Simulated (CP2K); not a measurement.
# CH4F2OSi (SMILES OC[SiH](F)F): PM3

What is the vertical singlet–triplet gap of CH4F2OSi at PM3? 

The calculation is run with CP2K 2026.2.

## Step 1: Starting point

The species is CH4F2OSi (9 atoms), meant as a singlet with charge 0. As SMILES, `OC[SiH](F)F`. The coordinates come from a GFN2-xTB relaxation. This is one conformer, not always the lowest.

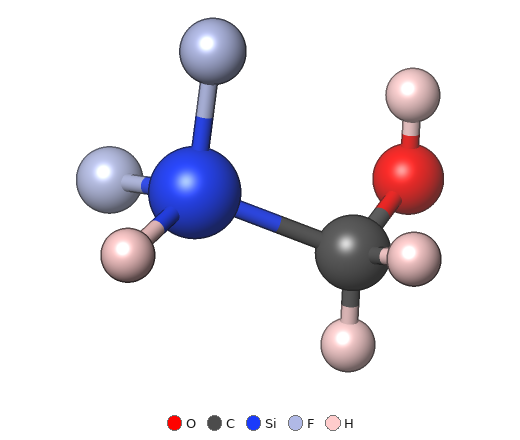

The structure, seen from a chosen angle (oxygen red, carbon dark grey, silicon blue, fluorine light blue, hydrogen pink).

## Step 2: Energy and gradient at PM3

The input, calc.inp:

```
&FORCE_EVAL
    METHOD QUICKSTEP
    &DFT
        &QS
            METHOD PM3
            EPS_DEFAULT 1.0E-10
            &SE
                &COULOMB
                    CUTOFF [angstrom] 50
                    RC_RANGE [angstrom] 0
                &END
                &EXCHANGE
                    CUTOFF [angstrom] 50
                    RC_RANGE [angstrom] 0
                &END
            &END
        &END
        &POISSON
            PERIODIC NONE
            POISSON_SOLVER ANALYTIC
        &END
        &SCF
            SCF_GUESS ATOMIC
            EPS_SCF 1.0E-06
            MAX_SCF 150
            &DIAGONALIZATION
                ALGORITHM STANDARD
            &END
            &MIXING
                METHOD DIRECT_P_MIXING
                ALPHA 0.4
            &END
        &END
        &PRINT
            &MOMENTS
                PERIODIC F
                REFERENCE COM
                MAX_MOMENT 1
            &END
            &MO ON
                ENERGIES T
                OCCUPATION_NUMBERS T
                NDIGITS 6
                &EACH
                    QS_SCF 0
                &END
                ADD_LAST NUMERIC
            &END
            &HIRSHFELD OFF
            &END
        &END
    &END
    &SUBSYS
        &CELL
            ABC 15.6 15.7 16.1
            PERIODIC NONE
        &END
        &COORD
            UNIT bohr
            O      0.2465715    -1.5780158    -2.8548282
            C      0.9438426    -1.4333384    -0.2664703
            Si    -0.8332747     1.2033965     1.4136096
            F     -3.8068722     0.8902500     1.0584734
            F     -0.3058522     3.7299414    -0.1681667
            H      0.5612676     0.0295175    -3.6490234
            H      2.9992221    -1.2118058    -0.0941651
            H      0.4770614    -3.2820763     0.5199770
            H     -0.2819660     1.6521309     4.0405746
        &END
        &TOPOLOGY
            &CENTER_COORDINATES
            &END
        &END
    &END
    &PRINT
        &FORCES ON
        &END
    &END
&END

&GLOBAL
    PROJECT_NAME calc
    RUN_TYPE ENERGY_FORCE
    PRINT_LEVEL MEDIUM
&END
```

Started as:

```sh
$ OMP_NUM_THREADS=1 cp2k.psmp calc.inp > calc.out
```

Output:

```text
CP2K| version string:                                       CP2K version 2026.2
[...]
 GLOBAL| Method name                                                        CP2K
[...]
 GLOBAL| Run type                                                   ENERGY_FORCE
[...]
                             - Atoms:                                          9
[...]
                             - Spherical basis functions:                     24
[...]
 Number of electrons:                                                         32
[...]
     1 P_Mix/Diag. 0.40E+00    0.0     0.81169374       -47.1738267439 -4.72E+01
[...]
    16 DIIS/Diag.  0.30E-06    0.0     0.00000059       -52.5894698390 -6.11E-11
  *** SCF run converged in    16 steps ***
  Core-core repulsion energy [eV]:                           2213.38174598515843
  Core Hamiltonian energy [eV]:                             -2419.33409103664735
  Two-electron integral energy [eV]:                        -2450.15981109826998
  Electronic energy [eV]:                                   -3644.41399658578212
  Total energy [eV]:                                        -1431.03225060062391
  Atomic reference energy [eV]:                              1421.05712930086497
  Heat of formation [kcal/mol]:                              -230.03178008746372
[...]
 SE_DIPOLE| Moment [Debye]         -1.67253012       0.06265537      -1.41321033
 SE_DIPOLE| Derivative [a.u.]       0.00000000       0.00000000       0.00000000
 ENERGY| Total FORCE_EVAL ( QS ) energy [hartree]            -52.589469838956987
 FORCES| Atomic forces [hartree/bohr]
 FORCES|   Atom     x               y               z               |f|
 FORCES|      1  7.04718260E-03  4.54701718E-03  7.73383493E-03   1.14083457E-02
 FORCES|      2 -4.43922222E-03  6.18462611E-03 -1.88821997E-02   2.03591198E-02
 FORCES|      3 -8.07746860E-03  9.81302606E-03 -1.47137552E-02   1.94431369E-02
 FORCES|      4 -1.91553832E-03 -3.69740817E-03 -6.08114477E-04   4.20831527E-03
 FORCES|      5  1.89438226E-03 -3.39052833E-04 -8.42356351E-04   2.10076300E-03
 FORCES|      6 -1.66341965E-03 -1.08330453E-02  1.18036338E-02   1.61073774E-02
 FORCES|      7  3.23020090E-03  1.73260243E-03  1.11313834E-04   3.66721963E-03
 FORCES|      8 -3.40930696E-03 -5.19340223E-03 -8.07060410E-04   6.26467455E-03
 FORCES|      9  7.33318998E-03 -2.21436323E-03  1.62047036E-02   1.79240480E-02
 FORCES| Sum    -1.43982049E-16  9.85322934E-16  5.27355937E-16
 FORCES| Total atomic force                                       1.12680806E-15
[...]
```

It took 0.26 s on 1 thread of Arm Neoverse V1, shared host.

## Step 3: The triplet, same level

The input, calc.inp:

```
&GLOBAL
    PROJECT calc
    RUN_TYPE ENERGY_FORCE
    PRINT_LEVEL MEDIUM
&END GLOBAL

&FORCE_EVAL
    METHOD QUICKSTEP
    &DFT
        MULTIPLICITY 3
        LSD T
        &QS
            METHOD PM3
            EPS_DEFAULT 1.0E-10
            &SE
                &COULOMB
                    CUTOFF [angstrom] 50
                    RC_RANGE [angstrom] 0
                &END COULOMB
                &EXCHANGE
                    CUTOFF [angstrom] 50
                    RC_RANGE [angstrom] 0
                &END EXCHANGE
            &END SE
        &END QS
        &POISSON
            PERIODIC NONE
            POISSON_SOLVER ANALYTIC
        &END POISSON
        &SCF
            SCF_GUESS ATOMIC
            EPS_SCF 1.0E-06
            MAX_SCF 150
            &DIAGONALIZATION
                ALGORITHM STANDARD
            &END DIAGONALIZATION
            &MIXING
                METHOD DIRECT_P_MIXING
                ALPHA 0.4
            &END MIXING
        &END SCF
        &PRINT
            &MOMENTS
                PERIODIC F
                REFERENCE COM
                MAX_MOMENT 1
            &END MOMENTS
            &MO ON
                ENERGIES T
                OCCUPATION_NUMBERS T
                NDIGITS 6
                &EACH
                    QS_SCF 0
                &END EACH
                ADD_LAST NUMERIC
            &END MO
            &HIRSHFELD OFF
            &END HIRSHFELD
        &END PRINT
    &END DFT
    # structure
    &SUBSYS
        # box in angstrom
        &CELL
            ABC 15.6 15.7 16.1
            PERIODIC NONE
        &END CELL
        &COORD
            UNIT bohr
            O      0.2465715    -1.5780158    -2.8548282
            C      0.9438426    -1.4333384    -0.2664703
            Si    -0.8332747     1.2033965     1.4136096
            F     -3.8068722     0.8902500     1.0584734
            F     -0.3058522     3.7299414    -0.1681667
            H      0.5612676     0.0295175    -3.6490234
            H      2.9992221    -1.2118058    -0.0941651
            H      0.4770614    -3.2820763     0.5199770
            H     -0.2819660     1.6521309     4.0405746
        &END COORD
        &TOPOLOGY
            &CENTER_COORDINATES
            &END CENTER_COORDINATES
        &END TOPOLOGY
    &END SUBSYS
    # extra output
    &PRINT
        &FORCES ON
        &END FORCES
    &END PRINT
&END FORCE_EVAL
```

Started as:

```sh
$ OMP_NUM_THREADS=1 cp2k.psmp -i calc.inp > calc.out 2>&1
```

Output:

```text
CP2K| version string:                                       CP2K version 2026.2
[...]
 GLOBAL| Method name                                                        CP2K
[...]
 GLOBAL| Run type                                                   ENERGY_FORCE
[...]
                             - Atoms:                                          9
[...]
                             - Spherical basis functions:                     24
[...]
 Number of electrons:                                                         17
[...]
     1 P_Mix/Diag. 0.40E+00    0.0     0.47467614       -47.1738267439 -4.72E+01
[...]
    24 DIIS/Diag.  0.25E-06    0.0     0.00000070       -52.4642032861 -2.94E-12
  *** SCF run converged in    24 steps ***
  Core-core repulsion energy [eV]:                           2213.38174598515843
  Core Hamiltonian energy [eV]:                             -2410.88369268571932
  Two-electron integral energy [eV]:                        -2460.24325528974805
  Electronic energy [eV]:                                   -3641.00532033059380
  Total energy [eV]:                                        -1427.62357434543537
  Atomic reference energy [eV]:                              1421.05712930086497
  Heat of formation [kcal/mol]:                              -151.42583203329212
[...]
 SE_DIPOLE| Moment [Debye]         -2.28218603       1.15800010       0.70426362
 SE_DIPOLE| Derivative [a.u.]       0.00000000       0.00000000       0.00000000
 ENERGY| Total FORCE_EVAL ( QS ) energy [hartree]            -52.464203286062990
 FORCES| Atomic forces [hartree/bohr]
 FORCES|   Atom     x               y               z               |f|
 FORCES|      1  5.09401178E-03  2.12521590E-02  6.64983407E-02   6.99973752E-02
 FORCES|      2  2.19715647E-02 -5.66068815E-02 -1.03264329E-01   1.19794033E-01
 FORCES|      3 -2.49347006E-02  3.25853278E-02  1.56017500E-03   4.10606506E-02
 FORCES|      4 -1.24610656E-03 -2.15758199E-03 -2.08162778E-03   3.24670846E-03
 FORCES|      5  5.90267300E-04 -1.70047173E-03 -1.97480885E-03   2.67205718E-03
 FORCES|      6  3.84134374E-03 -1.14629496E-02  8.65808133E-03   1.48700204E-02
 FORCES|      7  5.51411679E-04  1.88235963E-02  6.82570578E-03   2.00305290E-02
 FORCES|      8 -1.26559181E-02  1.71443261E-04  6.49284688E-03   1.42252844E-02
 FORCES|      9  6.78812600E-03 -9.04641625E-04  1.72856156E-02   1.85927280E-02
 FORCES| Sum     4.23272528E-16 -5.96744876E-16  1.47104551E-15
 FORCES| Total atomic force                                       1.64293608E-15
[...]
```

Wall time 0.3 s (1 thread of Arm Neoverse V1, shared host).

## Step 4: Outcome

At PM3:

| quantity | value |
| --- | --- |
| singlet: total energy | -52.58947 Eh |
| singlet: dipole moment | 2.19 D |
| singlet: HOMO energy | -10.06 eV |
| singlet: heat of formation at this unrelaxed shape | -230.0 kcal/mol |
| singlet: largest force on an atom | 1.047 eV/Å |
| triplet: total energy | -52.46420 Eh |
| triplet: dipole moment | 2.65 D |
| triplet: HOMO energy (highest over α and β) | -6.58 eV |
| triplet: heat of formation at this unrelaxed shape | -151.4 kcal/mol |
| triplet: largest force on an atom | 6.160 eV/Å |
| vertical energy of the triplet above the singlet | 3.409 eV |

At this shape the triplet lies 3.41 eV (79 kcal/mol) above the singlet. The largest force (singlet) is 1.05 eV/Å: the shape isn't a stationary point for this species at this level.
